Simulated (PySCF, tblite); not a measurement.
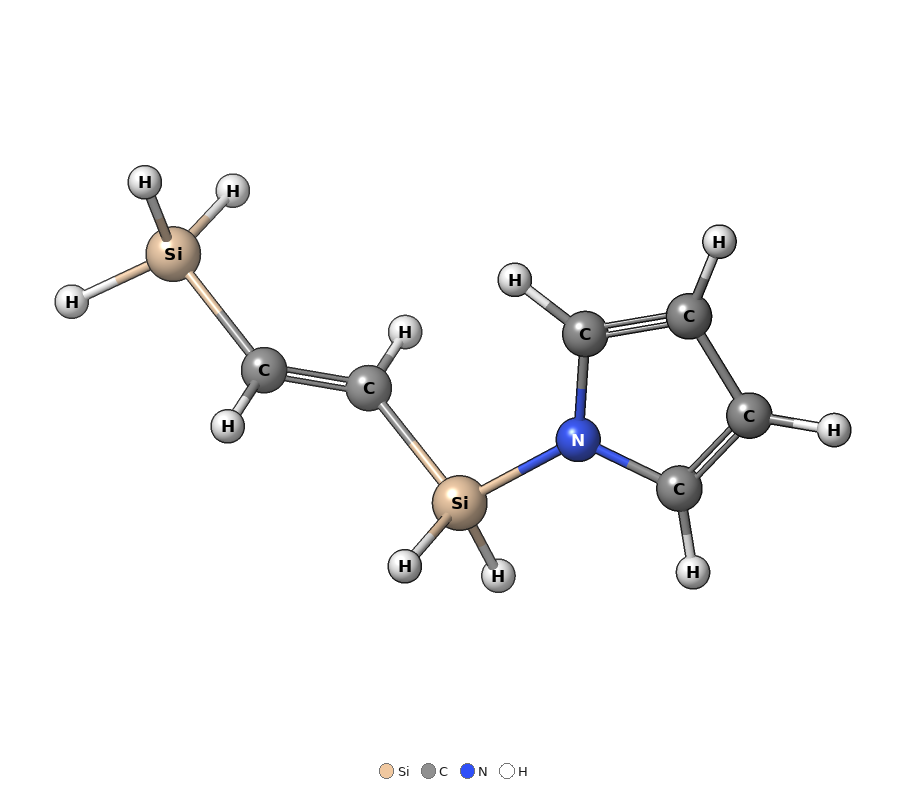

Double and triple bonds are drawn as two and three sticks.

Computed geometry: GFN2-xTB optimisation. A GFN2-xTB frequency run at this geometry shows a minimum.

Description:

Formula C₆H₁₁NSi₂. SMILES: `[SiH3]/C=C/[SiH2]n1cccc1`. Independent rings (smallest set): 1 of 5 members, 1 of them aromatic. Among its groups: alkene, Si–H bond, Si–N bond. The point group is C1. Coordination: 2 Si tetrahedral; 6 C trigonal planar; 1 N trigonal planar.

More results for the same structure follow; atom numbers are the same in all pictures, views and colours differ.

Geometry

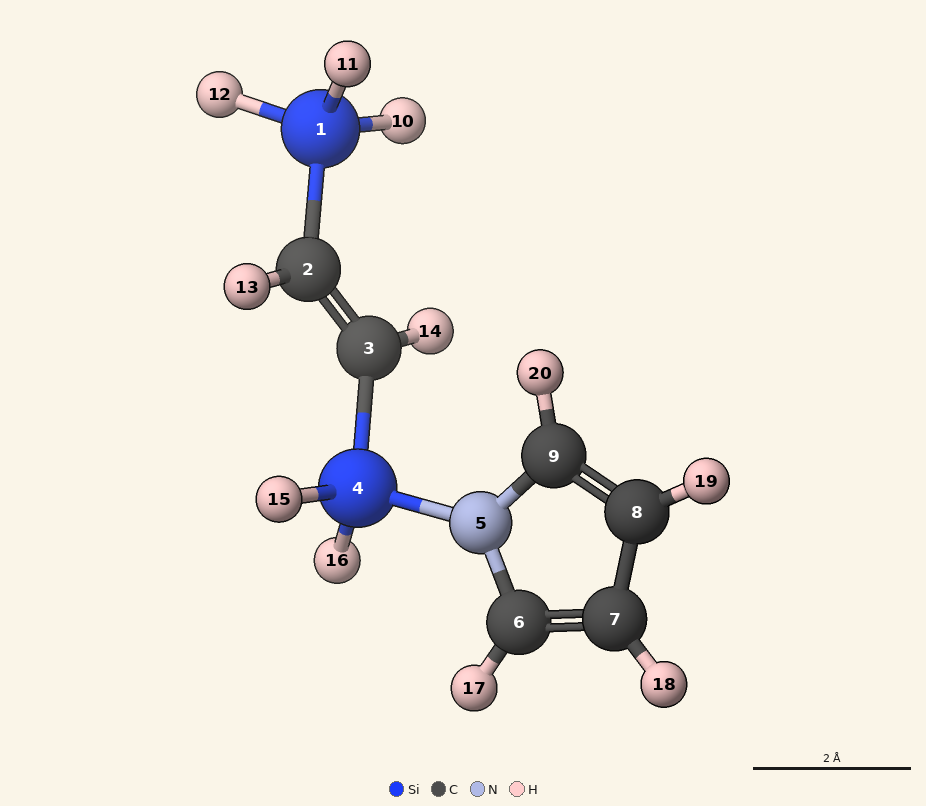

Atoms carry their numbers in the input. A GFN2-xTB frequency run at this geometry shows a minimum.

What are the angles C2–Si1–H11, C2–Si1–H12, C2–C3–Si4, Si4–N5–C9, N5–Si4–H16, N5–C6–H17, N5–C9–C8, C6–N5–C9, C6–C7–C8, C7–C8–H19, C8–C9–H20, C9–C8–H19?

```
     angle  degrees
C2–Si1–H11    108.7
C2–Si1–H12    108.8
 C2–C3–Si4    125.4
 Si4–N5–C9    126.5
N5–Si4–H16    106.2
 N5–C6–H17    120.1
  N5–C9–C8    109.6
  C6–N5–C9    107.2
  C6–C7–C8    106.8
 C7–C8–H19    126.4
 C8–C9–H20    130.3
 C9–C8–H19    126.8
```

Quadrupole coupling

A GFN2-xTB frequency run at this geometry shows a minimum. Electric field gradients from the ground-state density, PBE0/pcSseg-1 (PySCF 2.14.0), non-relativistic apart from any core potentials.

Give the largest field-gradient component, the quadrupole coupling constant and the asymmetry for 14N at N5 (Q = 20.44 mb), 2H at H10 (Q = 2.86 mb), 2H at H11 (Q = 2.86 mb), 2H at H12 (Q = 2.86 mb), 2H at H13 (Q = 2.86 mb).

| atom | V_zz (a.u.) | e²qQ/h (MHz) | η |
| --- | --- | --- | --- |
| N5 | −0.411 | −1.97 | 0.74 |
| H10 | 0.162 | 0.109 | 0.02 |
| H11 | 0.161 | 0.108 | 0.01 |
| H12 | 0.161 | 0.108 | 0.02 |
| H13 | 0.320 | 0.215 | 0.04 |

Bond orders

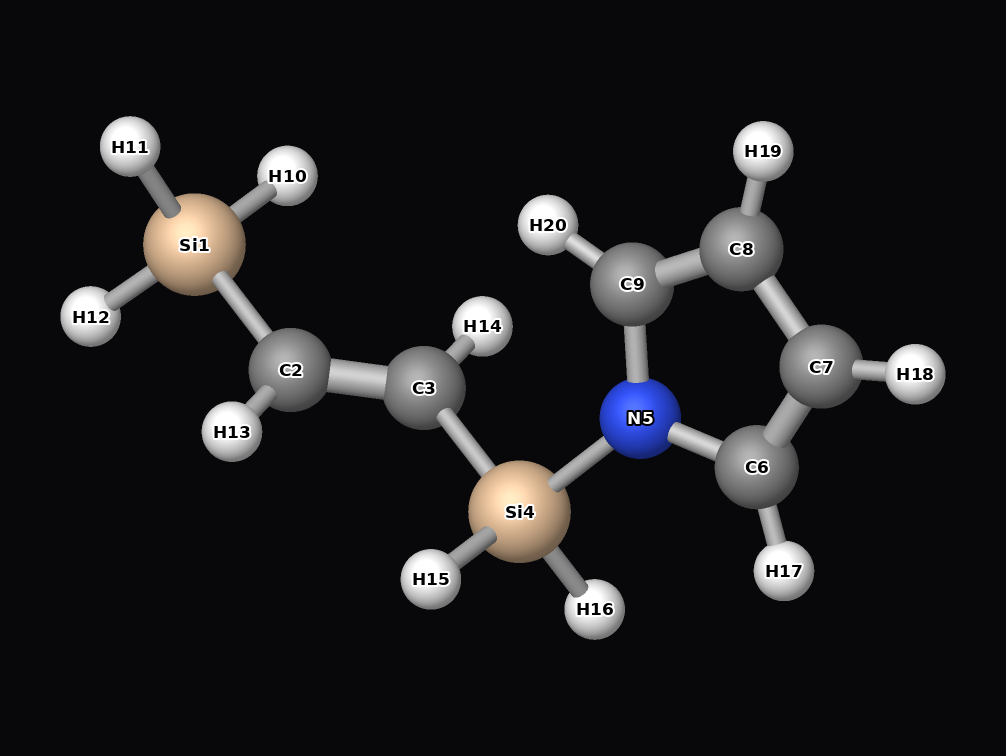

The thickness of each stick grows with its Mayer bond order. A GFN2-xTB frequency run at this geometry shows a minimum. Level of theory: PBE0/pcSseg-1 (PySCF 2.14.0).

List the Mayer bond orders of Si1–C2, C2–C3, C3–Si4, Si4–N5, N5–C6, N5–C9, C6–C7, C7–C8, C8–C9 (bonds between heavy atoms, one of each equivalent set).

```
  bond  Mayer order  length (Å)
Si1–C2         0.89       1.884
 C2–C3         1.93       1.332
C3–Si4         0.90       1.880
Si4–N5         0.82       1.752
 N5–C6         1.12       1.369
 N5–C9         1.12       1.370
 C6–C7         1.55       1.361
 C7–C8         1.33       1.416
 C8–C9         1.55       1.361
```

Dipole moment

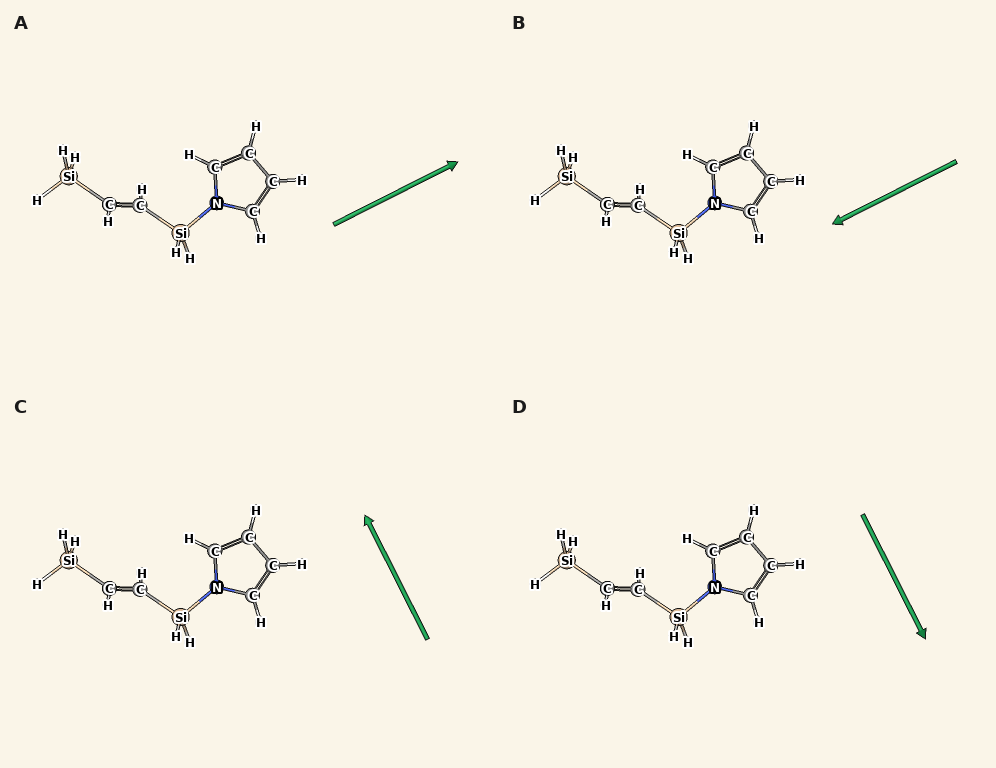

The same molecule four times, each with an arrow. A GFN2-xTB frequency run at this geometry shows a minimum. Method: PBE0/pcSseg-1, gas phase (PySCF 2.14.0).

Which arrow points along the dipole moment, from the negative to the positive end?

Answer. B. The dipole moment is 1.82 D.

Ring current

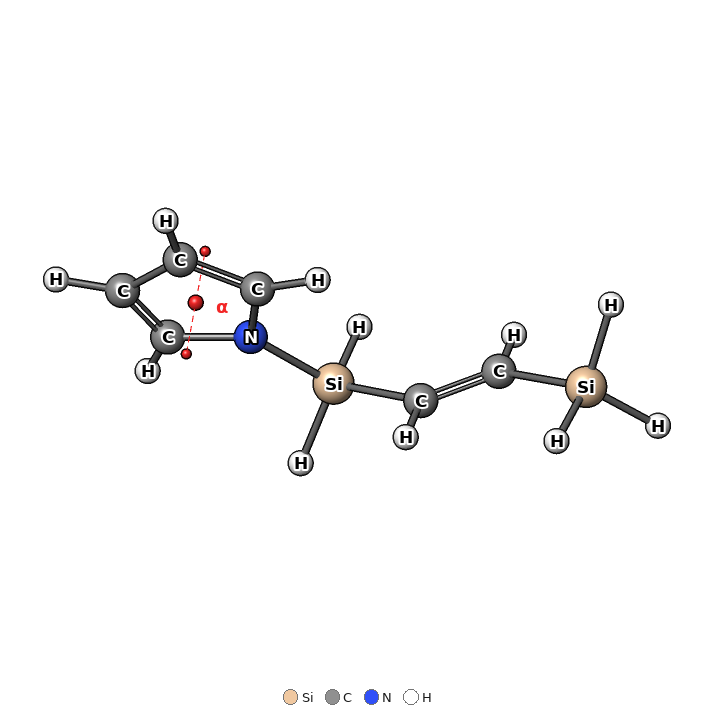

The small points mark where nucleus-independent chemical shifts (NICS) were computed: at the centre of each lettered ring and 1 Å above and below it. A GFN2-xTB frequency run at this geometry shows a minimum. Method: GIAO PBE0/pcSseg-1 NMR shielding, non-relativistic, gas phase (PySCF 2.14.0).

Give NICS(0), NICS(1) and the out-of-plane component NICS(1)zz for each ring (means of the two sides).

```csv
ring,members,NICS(0),NICS(1),NICS(1)zz
α,C4N,−12.8,−11.0,−29.7
```

Values in ppm.

What do the values say about the ring currents?

Answer. Ring α: diatropic, as in an aromatic ring. NICS is one index among several.

The geometry is semi-empirical. Around Si such bond lengths and angles can be off by a tenth of an ångström or more and by several degrees, and values that hang on the shape move with them.

Wall time with 20 atoms in the input: PBE0/pcSseg-1 NMR shielding in PySCF, 79 s, on one thread of Intel Xeon at 2.7 GHz. Time covers all that its run computed. The hosts were shared with other jobs.
